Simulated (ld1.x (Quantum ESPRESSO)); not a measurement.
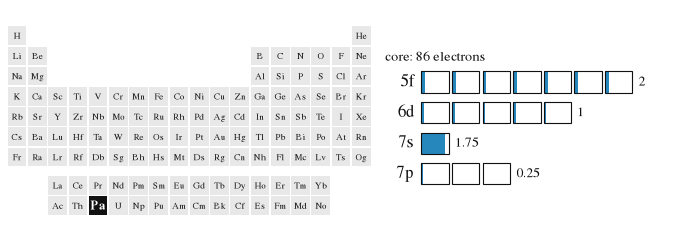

Left, the place of protactinium in the periodic table; right, the valence shells of the reference configuration: a box for each of the 2l + 1 orbitals, shaded by the share of the shell that is filled, with the electron count at the right.

Pseudopotential generation for Pa

Protactinium (Pa, Z = 91), core [Rn], reference valence 5f2 6d1 7s1.75 7p0.25, valence charge 5. Level asked for: TM potential, PW91, fully relativistic, made with ld1.x (Quantum ESPRESSO) 7.5.

Input file:
```
 &input
   title='Pa', zed=91., rel=2, dft='PW91', iswitch=3,
   config='[Rn] 5f2 6d1 7s1.75 7p0.25', rel_dist='average',
   nld=7, rlderiv=3.40, eminld=-2.0, emaxld=5.0, deld=0.02
 /
 &inputp
   pseudotype=2, tm=.true., lloc=2,
   nlcc=.false.,
   file_pseudopw='Pa.UPF', file_wfcaegen='ae.wfc', file_wfcncgen='nc.wfc', file_beta='beta', file_chi='chi'
 /
4
7S  1  0   1.75   0.00  2.75  2.75  0.0
7P  2  1   0.25   0.00  3.15  3.15  0.0
5F  4  3   2.00   0.00  1.80  1.80  0.0
6D  3  2   1.00   0.00  2.95  2.95  0.0
 &test
   configts(1)='5f2 6d1 7s1.75 7p0.25'
 /
```

Hardware: 1 CPU thread, shared host.

Launched with:
```bash
ld1.x < Pa.in > Pa.out
```

The program's output:
```
     Program LD1 v.7.5
 classical turning point too close to mesh           7           1           1
 classical turning point too close to mesh           7           1          -2
 state nlj           5           3   2.5000000000000000       not converged
 state nlj           5           3   3.5000000000000000       not converged
     --------------------------- All-electron run ----------------------------

     Pa
     dirac relativistic calculation

     atomic number is 91.00
     dft =PW91   lsd =0 sic =0 latt =0  beta=0.20 tr2=1.0E-14
     Exchange-correlation= PW91
                           (   1   4   2   2   0   0   0)
     mesh =1291 r(mesh) = 100.90107 a.u. xmin = -7.00 dx = 0.01250
     1 Ry =  13.60569312 eV, c = 137.03599908

     n l j   nl                  e(Ry)          e(Ha)          e(eV)
     Spin orbit split results
     1 0 0.5 1S 1( 2.00)     -8290.8107     -4145.4054   -112802.2266
     2 0 0.5 2S 1( 2.00)     -1541.8931      -770.9465    -20978.5241
     2 1 0.5 2P 1( 2.00)     -1485.9411      -742.9706    -20217.2592
     2 1 1.5 2P 1( 4.00)     -1219.2554      -609.6277    -16588.8150
     3 0 0.5 3S 1( 2.00)      -387.6893      -193.8447     -5274.7821
     3 1 0.5 3P 1( 2.00)      -362.3431      -181.1716     -4929.9291
     3 1 1.5 3P 1( 4.00)      -301.0747      -150.5374     -4096.3301
     4 0 0.5 4S 1( 2.00)       -98.0314       -49.0157     -1333.7856
     4 1 0.5 4P 1( 2.00)       -86.6663       -43.3332     -1179.1558
     4 1 1.5 4P 1( 4.00)       -70.7834       -35.3917      -963.0575
     3 2 1.5 3D 1( 4.00)      -260.9139      -130.4569     -3549.9143
     3 2 2.5 3D 1( 6.00)      -248.4194      -124.2097     -3379.9182
     5 0 0.5 5S 1( 2.00)       -21.5858       -10.7929      -293.6903
     5 1 0.5 5P 1( 2.00)       -17.2231        -8.6115      -234.3320
     5 1 1.5 5P 1( 4.00)       -13.5258        -6.7629      -184.0278
     4 2 1.5 4D 1( 4.00)       -52.6750       -26.3375      -716.6795
     4 2 2.5 4D 1( 6.00)       -49.7473       -24.8736      -676.8465
     6 0 0.5 6S 1( 2.00)        -3.3685        -1.6842       -45.8303
     5 2 1.5 5D 1( 4.00)        -7.1605        -3.5803       -97.4240
     5 2 2.5 5D 1( 6.00)        -6.6158        -3.3079       -90.0123
     4 3 2.5 4F 1( 6.00)       -25.9725       -12.9862      -353.3732
     4 3 3.5 4F 1( 8.00)       -25.2178       -12.6089      -343.1061
     6 1 0.5 6P 1( 2.00)        -2.1234        -1.0617       -28.8908
     6 1 1.5 6P 1( 4.00)        -1.5228        -0.7614       -20.7190
     5 3 2.5 5F 1( 0.86)        -0.2214        -0.1107        -3.0116
     5 3 3.5 5F 1( 1.14)        -0.1700        -0.0850        -2.3129
     6 2 1.5 6D 1( 0.40)        -0.2181        -0.1090        -2.9672
     6 2 2.5 6D 1( 0.60)        -0.1833        -0.0916        -2.4937
     7 0 0.5 7S 1( 1.75)        -0.3254        -0.1627        -4.4273
     7 1 0.5 7P 1( 0.08)        -0.1321        -0.0660        -1.7971
     7 1 1.5 7P 1( 0.17)        -0.0911        -0.0455        -1.2395
     Averaged results
     1 0     1S 1( 2.00)     -8290.8107     -4145.4054   -112802.2266
     2 0     2S 1( 2.00)     -1541.8931      -770.9465    -20978.5241
     2 1     2P 1( 6.00)     -1308.1507      -654.0753    -17798.2964
     3 0     3S 1( 2.00)      -387.6893      -193.8447     -5274.7821
     3 1     3P 1( 6.00)      -321.4975      -160.7488     -4374.1964
     4 0     4S 1( 2.00)       -98.0314       -49.0157     -1333.7856
     4 1     4P 1( 6.00)       -76.0777       -38.0389     -1035.0902
     3 2     3D 1(10.00)      -253.4172      -126.7086     -3447.9167
     5 0     5S 1( 2.00)       -21.5858       -10.7929      -293.6903
     5 1     5P 1( 6.00)       -14.7582        -7.3791      -200.7959
     4 2     4D 1(10.00)       -50.9184       -25.4592      -692.7797
     6 0     6S 1( 2.00)        -3.3685        -1.6842       -45.8303
     5 2     5D 1(10.00)        -6.8337        -3.4168       -92.9770
     4 3     4F 1(14.00)       -25.5412       -12.7706      -347.5063
     6 1     6P 1( 6.00)        -1.7230        -0.8615       -23.4429
     5 3     5F 1( 2.00)        -0.1920        -0.0960        -2.6123
     6 2     6D 1( 1.00)        -0.1972        -0.0986        -2.6831
     7 0     7S 1( 1.75)        -0.3254        -0.1627        -4.4273
     7 1     7P 1( 0.25)        -0.1048        -0.0524        -1.4253

     final scf error:  4.4E-15 reached in  35 iterations

     Etot =  -54608.483363 Ry,  -27304.241681 Ha, -742986.266549 eV

     Ekin =   66625.415599 Ry,   33312.707799 Ha,  906484.958831 eV
     Encl = -140699.356350 Ry,  -70349.678175 Ha,-1914312.265107 eV
     Eh   =   20408.245154 Ry,   10204.122577 Ha,  277668.320743 eV
     Exc  =    -942.787765 Ry,    -471.393883 Ha,  -12827.281016 eV

     normalization and overlap integrals

     s(1S/1S) =  1.000000  <r> =   0.0139  <r2> =    0.0003  r(max) =   0.0082
     s(2S/2S) =  1.000000  <r> =   0.0574  <r2> =    0.0040  r(max) =   0.0492
     s(2P/2P) =  1.000000  <r> =   0.0466  <r2> =    0.0028  r(max) =   0.0360
     s(2P/2P) =  1.000000  <r> =   0.0567  <r2> =    0.0039  r(max) =   0.0440
     s(3S/3S) =  1.000000  <r> =   0.1495  <r2> =    0.0257  r(max) =   0.1390
     s(3P/3P) =  1.000000  <r> =   0.1406  <r2> =    0.0232  r(max) =   0.1289
     s(3P/3P) =  1.000000  <r> =   0.1588  <r2> =    0.0293  r(max) =   0.1461
     s(4S/4S) =  1.000000  <r> =   0.3256  <r2> =    0.1198  r(max) =   0.3093
     s(4P/4P) =  1.000000  <r> =   0.3242  <r2> =    0.1198  r(max) =   0.3055
     s(4P/4P) =  1.000000  <r> =   0.3605  <r2> =    0.1477  r(max) =   0.3419
     s(3D/3D) =  1.000000  <r> =   0.1370  <r2> =    0.0220  r(max) =   0.1138
     s(3D/3D) =  1.000000  <r> =   0.1424  <r2> =    0.0237  r(max) =   0.1181
     s(5S/5S) =  1.000000  <r> =   0.6825  <r2> =    0.5208  r(max) =   0.6467
     s(5P/5P) =  1.000000  <r> =   0.7116  <r2> =    0.5686  r(max) =   0.6631
     s(5P/5P) =  1.000000  <r> =   0.7909  <r2> =    0.7021  r(max) =   0.7420
     s(4D/4D) =  1.000000  <r> =   0.3579  <r2> =    0.1476  r(max) =   0.3293
     s(4D/4D) =  1.000000  <r> =   0.3688  <r2> =    0.1566  r(max) =   0.3376
     s(6S/6S) =  1.000000  <r> =   1.5119  <r2> =    2.5534  r(max) =   1.3863
     s(5D/5D) =  1.000000  <r> =   0.8914  <r2> =    0.9029  r(max) =   0.7998
     s(5D/5D) =  1.000000  <r> =   0.9199  <r2> =    0.9617  r(max) =   0.8304
     s(4F/4F) =  1.000000  <r> =   0.3597  <r2> =    0.1518  r(max) =   0.2906
     s(4F/4F) =  1.000000  <r> =   0.3651  <r2> =    0.1563  r(max) =   0.2942
     s(6P/6P) =  1.000000  <r> =   1.6962  <r2> =    3.2352  r(max) =   1.5131
     s(6P/6P) =  1.000000  <r> =   1.9353  <r2> =    4.2208  r(max) =   1.7145
     s(5F/5F) =  1.000000  <r> =   1.5858  <r2> =    3.2266  r(max) =   1.1070
     s(5F/5F) =  1.000000  <r> =   1.6515  <r2> =    3.5494  r(max) =   1.1209
     s(6D/6D) =  1.000000  <r> =   3.1815  <r2> =   12.0747  r(max) =   2.4028
     s(6D/6D) =  1.000000  <r> =   3.3906  <r2> =   13.7839  r(max) =   2.5260
     s(7S/7S) =  1.000000  <r> =   4.1038  <r2> =   19.0286  r(max) =   3.5400
     s(7P/7P) =  1.000000  <r> =   5.4799  <r2> =   34.6228  r(max) =   4.4890
     s(7P/7P) =  1.000000  <r> =   6.5041  <r2> =   48.8229  r(max) =   5.2155

     ------------------------ End of All-electron run ------------------------

     --------------------- Generating NC pseudopotential ---------------------

      Generating local pot.: lloc=2, j= 1.50, matching radius rcloc =   2.9500

      Generating local pot.: lloc=2, j= 2.50, matching radius rcloc =   2.9500

     Fully relativistic calculation: |psi|^2

     Wfc 7S LC norm =  0.99996412 SC norm =  0.00003411 missing  0.00000177

     Wfc 7P LC norm =  0.99998089 SC norm =  0.00001882 missing  0.00000029

     Wfc 7P LC norm =  0.99998652 SC norm =  0.00001165 missing  0.00000183

     Wfc 5F LC norm =  0.99973968 SC norm =  0.00026032 missing  0.00000000

     Wfc 5F LC norm =  0.99975422 SC norm =  0.00024506 missing  0.00000071

      Wfc   7S  rcut= 2.757  Using Troullier-Martins method

      Wfc   7P  rcut= 3.124  Using Troullier-Martins method

      Wfc   7P  rcut= 3.124  Using Troullier-Martins method

      Wfc   5F  rcut= 1.802  Using Troullier-Martins method

      Wfc   5F  rcut= 1.802  Using Troullier-Martins method

     ------------------- End of pseudopotential generation -------------------

 classical turning point too close to mesh           7           1           1
 classical turning point too close to mesh           7           1          -2
 state nlj           5           3   2.5000000000000000       not converged
 state nlj           5           3   3.5000000000000000       not converged
     --------------------------- All-electron run ----------------------------

     Pa
     dirac relativistic calculation

     atomic number is 91.00
     dft =PW91   lsd =0 sic =0 latt =0  beta=0.20 tr2=1.0E-14
     Exchange-correlation= PW91
                           (   1   4   2   2   0   0   0)
     mesh =1291 r(mesh) = 100.90107 a.u. xmin = -7.00 dx = 0.01250
     1 Ry =  13.60569312 eV, c = 137.03599908

     n l j   nl                  e(Ry)          e(Ha)          e(eV)
     Spin orbit split results
     1 0 0.5 1S 1( 2.00)     -8290.8107     -4145.4054   -112802.2266
     2 0 0.5 2S 1( 2.00)     -1541.8931      -770.9465    -20978.5241
     2 1 0.5 2P 1( 2.00)     -1485.9411      -742.9706    -20217.2592
     2 1 1.5 2P 1( 4.00)     -1219.2554      -609.6277    -16588.8150
     3 0 0.5 3S 1( 2.00)      -387.6893      -193.8447     -5274.7821
     3 1 0.5 3P 1( 2.00)      -362.3431      -181.1716     -4929.9291
     3 1 1.5 3P 1( 4.00)      -301.0747      -150.5374     -4096.3301
     4 0 0.5 4S 1( 2.00)       -98.0314       -49.0157     -1333.7856
     4 1 0.5 4P 1( 2.00)       -86.6663       -43.3332     -1179.1558
     4 1 1.5 4P 1( 4.00)       -70.7834       -35.3917      -963.0575
     3 2 1.5 3D 1( 4.00)      -260.9139      -130.4569     -3549.9143
     3 2 2.5 3D 1( 6.00)      -248.4194      -124.2097     -3379.9182
     5 0 0.5 5S 1( 2.00)       -21.5858       -10.7929      -293.6903
     5 1 0.5 5P 1( 2.00)       -17.2231        -8.6115      -234.3320
     5 1 1.5 5P 1( 4.00)       -13.5258        -6.7629      -184.0278
     4 2 1.5 4D 1( 4.00)       -52.6750       -26.3375      -716.6795
     4 2 2.5 4D 1( 6.00)       -49.7473       -24.8736      -676.8465
     6 0 0.5 6S 1( 2.00)        -3.3685        -1.6842       -45.8303
     5 2 1.5 5D 1( 4.00)        -7.1605        -3.5803       -97.4240
     5 2 2.5 5D 1( 6.00)        -6.6158        -3.3079       -90.0123
     4 3 2.5 4F 1( 6.00)       -25.9725       -12.9862      -353.3732
     4 3 3.5 4F 1( 8.00)       -25.2178       -12.6089      -343.1061
     6 1 0.5 6P 1( 2.00)        -2.1234        -1.0617       -28.8908
     6 1 1.5 6P 1( 4.00)        -1.5228        -0.7614       -20.7190
     5 3 2.5 5F 1( 0.86)        -0.2214        -0.1107        -3.0116
     5 3 3.5 5F 1( 1.14)        -0.1700        -0.0850        -2.3129
     6 2 1.5 6D 1( 0.40)        -0.2181        -0.1090        -2.9672
     6 2 2.5 6D 1( 0.60)        -0.1833        -0.0916        -2.4937
     7 0 0.5 7S 1( 1.75)        -0.3254        -0.1627        -4.4273
     7 1 0.5 7P 1( 0.08)        -0.1321        -0.0660        -1.7971
     7 1 1.5 7P 1( 0.17)        -0.0911        -0.0455        -1.2395
     Averaged results
     1 0     1S 1( 2.00)     -8290.8107     -4145.4054   -112802.2266
     2 0     2S 1( 2.00)     -1541.8931      -770.9465    -20978.5241
     2 1     2P 1( 6.00)     -1308.1507      -654.0753    -17798.2964
     3 0     3S 1( 2.00)      -387.6893      -193.8447     -5274.7821
     3 1     3P 1( 6.00)      -321.4975      -160.7488     -4374.1964
     4 0     4S 1( 2.00)       -98.0314       -49.0157     -1333.7856
     4 1     4P 1( 6.00)       -76.0777       -38.0389     -1035.0902
     3 2     3D 1(10.00)      -253.4172      -126.7086     -3447.9167
     5 0     5S 1( 2.00)       -21.5858       -10.7929      -293.6903
     5 1     5P 1( 6.00)       -14.7582        -7.3791      -200.7959
     4 2     4D 1(10.00)       -50.9184       -25.4592      -692.7797
     6 0     6S 1( 2.00)        -3.3685        -1.6842       -45.8303
     5 2     5D 1(10.00)        -6.8337        -3.4168       -92.9770
     4 3     4F 1(14.00)       -25.5412       -12.7706      -347.5063
     6 1     6P 1( 6.00)        -1.7230        -0.8615       -23.4429
     5 3     5F 1( 2.00)        -0.1920        -0.0960        -2.6123
     6 2     6D 1( 1.00)        -0.1972        -0.0986        -2.6831
     7 0     7S 1( 1.75)        -0.3254        -0.1627        -4.4273
     7 1     7P 1( 0.25)        -0.1048        -0.0524        -1.4253

     final scf error:  4.4E-15 reached in  35 iterations

     Etot =  -54608.483363 Ry,  -27304.241681 Ha, -742986.266549 eV

     Ekin =   66625.415599 Ry,   33312.707799 Ha,  906484.958831 eV
     Encl = -140699.356350 Ry,  -70349.678175 Ha,-1914312.265107 eV
     Eh   =   20408.245154 Ry,   10204.122577 Ha,  277668.320743 eV
     Exc  =    -942.787765 Ry,    -471.393883 Ha,  -12827.281016 eV

     normalization and overlap integrals

     s(1S/1S) =  1.000000  <r> =   0.0139  <r2> =    0.0003  r(max) =   0.0082
     s(2S/2S) =  1.000000  <r> =   0.0574  <r2> =    0.0040  r(max) =   0.0492
     s(2P/2P) =  1.000000  <r> =   0.0466  <r2> =    0.0028  r(max) =   0.0360
     s(2P/2P) =  1.000000  <r> =   0.0567  <r2> =    0.0039  r(max) =   0.0440
     s(3S/3S) =  1.000000  <r> =   0.1495  <r2> =    0.0257  r(max) =   0.1390
     s(3P/3P) =  1.000000  <r> =   0.1406  <r2> =    0.0232  r(max) =   0.1289
     s(3P/3P) =  1.000000  <r> =   0.1588  <r2> =    0.0293  r(max) =   0.1461
     s(4S/4S) =  1.000000  <r> =   0.3256  <r2> =    0.1198  r(max) =   0.3093
     s(4P/4P) =  1.000000  <r> =   0.3242  <r2> =    0.1198  r(max) =   0.3055
     s(4P/4P) =  1.000000  <r> =   0.3605  <r2> =    0.1477  r(max) =   0.3419
     s(3D/3D) =  1.000000  <r> =   0.1370  <r2> =    0.0220  r(max) =   0.1138
     s(3D/3D) =  1.000000  <r> =   0.1424  <r2> =    0.0237  r(max) =   0.1181
     s(5S/5S) =  1.000000  <r> =   0.6825  <r2> =    0.5208  r(max) =   0.6467
     s(5P/5P) =  1.000000  <r> =   0.7116  <r2> =    0.5686  r(max) =   0.6631
     s(5P/5P) =  1.000000  <r> =   0.7909  <r2> =    0.7021  r(max) =   0.7420
     s(4D/4D) =  1.000000  <r> =   0.3579  <r2> =    0.1476  r(max) =   0.3293
     s(4D/4D) =  1.000000  <r> =   0.3688  <r2> =    0.1566  r(max) =   0.3376
     s(6S/6S) =  1.000000  <r> =   1.5119  <r2> =    2.5534  r(max) =   1.3863
     s(5D/5D) =  1.000000  <r> =   0.8914  <r2> =    0.9029  r(max) =   0.7998
     s(5D/5D) =  1.000000  <r> =   0.9199  <r2> =    0.9617  r(max) =   0.8304
     s(4F/4F) =  1.000000  <r> =   0.3597  <r2> =    0.1518  r(max) =   0.2906
     s(4F/4F) =  1.000000  <r> =   0.3651  <r2> =    0.1563  r(max) =   0.2942
     s(6P/6P) =  1.000000  <r> =   1.6962  <r2> =    3.2352  r(max) =   1.5131
     s(6P/6P) =  1.000000  <r> =   1.9353  <r2> =    4.2208  r(max) =   1.7145
     s(5F/5F) =  1.000000  <r> =   1.5858  <r2> =    3.2266  r(max) =   1.1070
     s(5F/5F) =  1.000000  <r> =   1.6515  <r2> =    3.5494  r(max) =   1.1209
     s(6D/6D) =  1.000000  <r> =   3.1815  <r2> =   12.0747  r(max) =   2.4028
     s(6D/6D) =  1.000000  <r> =   3.3906  <r2> =   13.7839  r(max) =   2.5260
     s(7S/7S) =  1.000000  <r> =   4.1038  <r2> =   19.0286  r(max) =   3.5400
     s(7P/7P) =  1.000000  <r> =   5.4799  <r2> =   34.6228  r(max) =   4.4890
     s(7P/7P) =  1.000000  <r> =   6.5041  <r2> =   48.8229  r(max) =   5.2155

     ------------------------ End of All-electron run ------------------------

     Computing logarithmic derivative in   3.38858
     Message from routine run_pseudo:
     Warning: convergence not achieved
     Computing logarithmic derivative in   3.38858
     Computing the partial wave expansion
     R is outside the sphere for l=    0 j= 0.50
     R is outside the sphere for l=    1 j= 0.50
     R is outside the sphere for l=    1 j= 1.50
       no projector for channel:   2
       no projector for channel:   2
     R is outside the sphere for l=    3 j= 2.50
     R is outside the sphere for l=    3 j= 3.50

     ---------------------- Testing the pseudopotential ----------------------

     Pa
     dirac relativistic calculation

     atomic number is 91.00   valence charge is  5.00
     dft =PW91   lsd =0 sic =0 latt =0  beta=0.20 tr2=1.0E-14
     mesh =1291 r(mesh) = 100.90107 xmin = -7.00 dx = 0.01250

     n l  j  nl             e AE (Ry)       e PS (Ry)    De AE-PS (Ry)
     4 3 2.5 5F   1( 0.86)       -0.22135       -0.22133       -0.00002
     4 3 3.5 5F   1( 1.14)       -0.16999       -0.17000        0.00001
     3 2 1.5 6D   1( 0.40)       -0.21808       -0.19634       -0.02174  !
     3 2 2.5 6D   1( 0.60)       -0.18328       -0.19634        0.01306  !
     1 0 0.5 7S   1( 1.75)       -0.32540       -0.32540       -0.00000
     2 1 0.5 7P   1( 0.08)       -0.13208       -0.13208       -0.00000
     2 1 1.5 7P   1( 0.17)       -0.09110       -0.09110       -0.00000

     eps = 3.3E-09  iter =201

     Etot =  -54608.483363 Ry,  -27304.241681 Ha, -742986.266549 eV
     Etotps =    -8.259630 Ry,      -4.129815 Ha,    -112.377987 eV

     Ekin =      20.226987 Ry,      10.113494 Ha,     275.202179 eV
     Encl =     -21.572619 Ry,     -10.786309 Ha,    -293.510428 eV
     Ehrt =       7.749782 Ry,       3.874891 Ha,     105.441157 eV
     Ecxc =      -2.293519 Ry,      -1.146759 Ha,     -31.204915 eV
     Epseu=     -12.370261 Ry,      -6.185131 Ha,    -168.305979 eV

     ---------------------- End of pseudopotential test ----------------------
```

What the run reported:

```tsv
quantity	value
outcome	not converged
wall time	1.4 s
```

Diagnosis:

The pseudo-atom did not reach self-consistency.
